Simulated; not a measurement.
# H$_{5}$O$_{2}$Si$_{2}$ (SMILES O[Si](O)[SiH3]) (doublet): what the fields show

| atom | x (Å) | y (Å) | z (Å) |
| --- | --- | --- | --- |
| O | -1.1221 | 1.6224 | -0.2674 |
| Si | 0.0241 | 0.5322 | -0.7658 |
| O | 1.4732 | 1.2738 | -0.5258 |
| Si | 0.0643 | -1.4565 | 0.5121 |
| H | -2.0203 | 1.4742 | -0.5691 |
| H | 1.5062 | 2.2223 | -0.6710 |
| H | -1.2686 | -2.1033 | 0.3626 |
| H | 1.0956 | -2.3650 | -0.0549 |
| H | 0.3361 | -1.2465 | 1.9622 |

Geometry: PBE0-D4/def2-TZVP.

Theory: UKS PBE0-D4/def2-TZVPP.

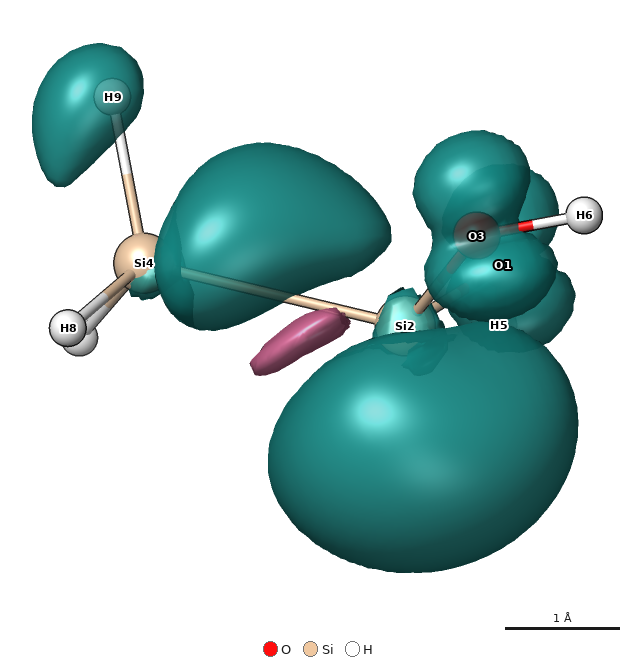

Figure 1. Isosurfaces of the spin density (α minus β) at +0.015 (teal) and −0.015 e/Å³ (pink), seen from one side.

Q: Where is the unpaired spin?

A: The unpaired spin (1 electron) lies mostly on Si2 (about 0.7), Si4 (about 0.1), O1 (about 0.1) and O3 (about 0.1), in electrons by Hirshfeld's partition.

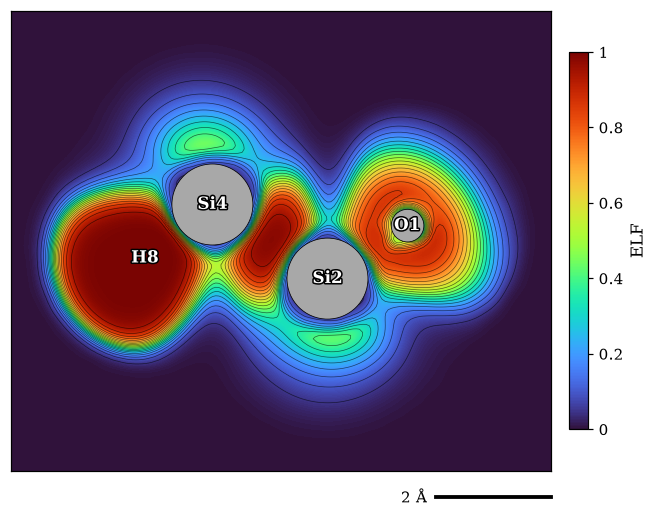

Figure 2. Electron localisation function on the plane of atoms O1, Si2 and Si4. Grey discs cover the atomic cores.

Q: Interpret the plot.

A:
- The plane passes through O, Si and H nuclei.
- Si–O (1.66 Å): the ELF peaks at about 0.85 between the atoms: a polar covalent bond.
- Si–Si (2.36 Å): the ELF peaks at about 1 between the atoms, as expected for a covalent bond.
- Si–H (1.49 Å): the ELF climbs to about 1 towards the hydrogen, as it does in any bond to H.
- The ELF also peaks beside O1, away from the bonds: non-bonding electrons, paired or unpaired.

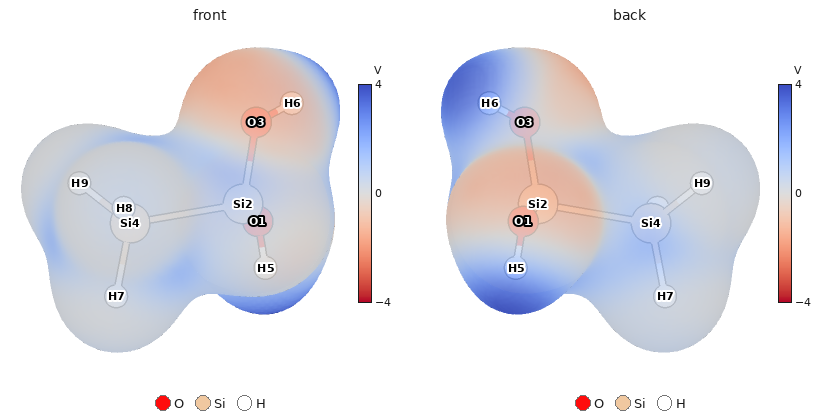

Figure 3. The molecular electrostatic potential painted on the density surface at 0.004 e/bohr³, seen from the front and from behind; red is negative and blue positive.

Q: Which sites attract a positive test charge, and which a negative one?

A: A positive charge is drawn to the negative regions and a negative charge to the positive ones. The most negative region (about −1.4 V) lies over O3, the most positive (about +3.7 V) over H5. O3 is a likely acceptor of a hydrogen bond.

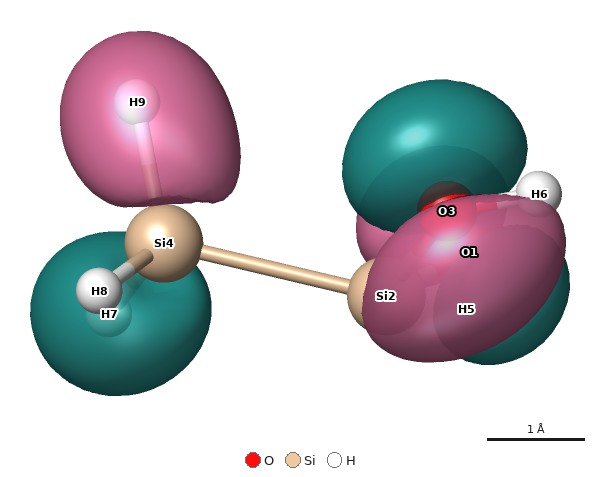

Figure 4. The HOMO−1 (β) at ±0.1 Å⁻³ᐟ² (teal and pink are the two phases), seen from one side.

Q: Where does this orbital lie, and at what energy?

A: It lies mainly on O3 (about 40 %), O1 (about 20 %), Si4 (about 10 %), H7 (about 10 %) and H9 (about 5 %). Its energy is −9.58 eV.

A run of the PBE0-D4/def2-TZVPP single point behind this (9 atoms in its input) needed 3.1 s of wall time on 4 threads of Arm Neoverse V2. Launch command: `dft run in.yaml --threads 4 --pin off --events-out ev --progress --plain --max-ram 10444MiB`. The host was shared, and the program was a development build.
